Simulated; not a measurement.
A series of calculations on C2H4IN

## 1. Relaxation

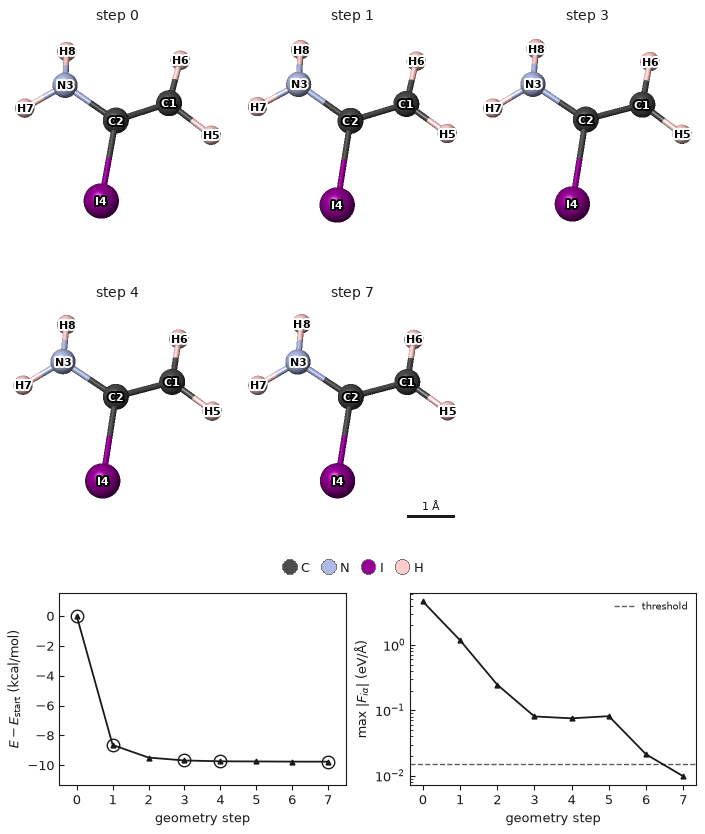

Frames of a relaxation of C$_{2}$H$_{4}$IN, marked on the history of the run. The picture is a ball-and-stick view, seen from a free direction.

The run was meant to prepare an end point of a later path (torsion) calculation, from a guessed geometry; whether the relaxed structure still is that end point isn't judged here.

All numbers below come from RKS PBE0-D4/def2-SVP. (no spin polarisation; force threshold 0.015 eV/Å; at most 40 steps)

> What happens along the run?

After 7 geometry steps the energy has fallen by 9.75 kcal/mol. The largest force component goes from 4.6 to 0.0098 eV/Å. The atom that moves furthest after the best rigid fit is H8 (0.20 Å). By element the largest moves are H 0.20 Å, I 0.10 Å, C 0.09 Å, N 0.05 Å. Some distances before and after: C2–I4 2.003 → 2.119 Å, C1–H5 1.152 → 1.088 Å, C1–C2 1.292 → 1.338 Å, N3–H8 1.057 → 1.015 Å. Among the angles between lasting bonds that change: C2–C1–H6 127.5° → 119.5°, H5–C1–H6 112.5° → 118.4°, C1–C2–N3 122.6° → 127.7°. From step 0 to 1: I4 moves most (0.10 Å), energy −8.64 kcal/mol. From step 1 to 3: H7 moves most (0.06 Å), energy −1.04 kcal/mol. From step 3 to 4: H atoms move most (0.05 Å), energy −0.06 kcal/mol. From step 4 to 7: H8 moves most (0.03 Å), energy −0.02 kcal/mol.

## 2. Relaxation

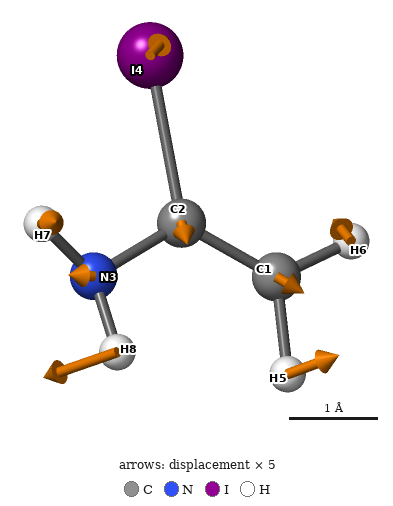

A relaxation of C$_{2}$H$_{4}$IN. The starting structure is drawn; orange arrows show the displacements, 5 times their true length. The two geometries are superimposed by the best rigid fit.

Style: ball-and-stick. Shown from a free direction.

The run was meant to prepare an end point of a later path (torsion) calculation, from a guessed geometry; whether the relaxed structure still is that end point isn't judged here.

Computed with RKS PBE0-D4/def2-SVP.

The input:
```yaml
crystal:
  periodic: [false, false, false]
  atoms:
    - { symbol: C, position_ang: [-0.2259, 1.119, -0.1284] }
    - { symbol: C, position_ang: [-0.168, -0.1643, -0.2705] }
    - { symbol: "N", position_ang: [-1.05244, -0.85035, -1.00914] }
    - { symbol: I, position_ang: [1.21313, -1.3192, 0.60849] }
    - { symbol: H, position_ang: [-1.0653, 1.7174, -0.6417] }
    - { symbol: H, position_ang: [0.4405, 1.7474, 0.4434] }
    - { symbol: H, position_ang: [-0.72578, -1.72404, -1.3768] }
    - { symbol: H, position_ang: [-1.55885, -0.27959, -1.7402] }
basis:
  gaussian: { orbitals: def2-SVP }
hamiltonian:
  xc: pbe0
  dispersion: d4
relax:
  f_tol: 0.015
  max_steps: 40
```

Launched with:
```bash
dft run input.yaml --threads 1 --pin off --max-ram 2048MiB --backend cpu --events-out ev --progress --plain --runs-dir out
```

Atoms of which element are displaced furthest, and by how much?

Hydrogen: up to 0.22 Å, against 0.11 Å for iodine.

What did the optimiser do to the structure, and how much energy did it gain?

Over 6 geometry steps the energy falls by 8.98 kcal/mol. Largest force component: 4.5 eV/Å at the start, 0.012 eV/Å at the end. The largest move after the best rigid fit is that of H8, 0.22 Å. Largest moves by element: H 0.22 Å, I 0.11 Å, C 0.08 Å, N 0.07 Å. Some distances before and after: C2–I4 2.003 → 2.119 Å, C1–H5 1.152 → 1.095 Å, C1–C2 1.292 → 1.338 Å, N3–H8 1.057 → 1.015 Å. Among the angles between lasting bonds that change: H5–C1–H6 112.5° → 118.4°, C2–C1–H6 127.5° → 122.0°, C1–C2–N3 122.6° → 127.7°.

## 3. Path

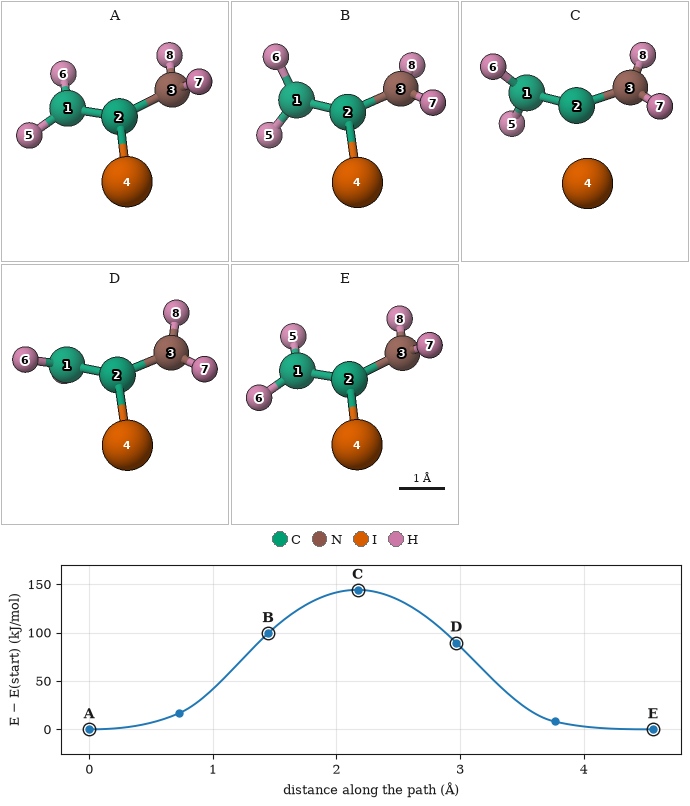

A nudged-elastic-band calculation for C$_{2}$H$_{4}$IN. Images are numbered from 0 (start) to 6 (end). Frames A to E are images 0, 2, 3, 4, 6. The picture is a ball-and-stick view, seen from a free direction.

Level of theory: RKS PBE0-D4/def2-SVP. Set-up: 5 movable images; climbing image; force threshold 0.05 eV/Å; iteration limit 39; starting path by image-dependent pair potential.

**Read off the barrier and say what moves.**

The motion is a rotation about the C1–C2 bond by about 180°. No bond forms or breaks between the ends. Bond angles that change up to the highest image, for instance: C1–C2–N3 127.7° → 136.7°, H7–N3–H8 113.3° → 121.4°. The two ends have the same energy, and the highest point, image 3, lies 144.2 kJ/mol above the start. The band converged in 11 iterations, with a climbing image at the top. At the top, the vibrational analysis gives one imaginary mode (598i cm⁻¹), as a transition state must have.

The run took 4.1 min on 1 thread of Arm Neoverse V2 (shared host), peak memory 0.2 GiB.
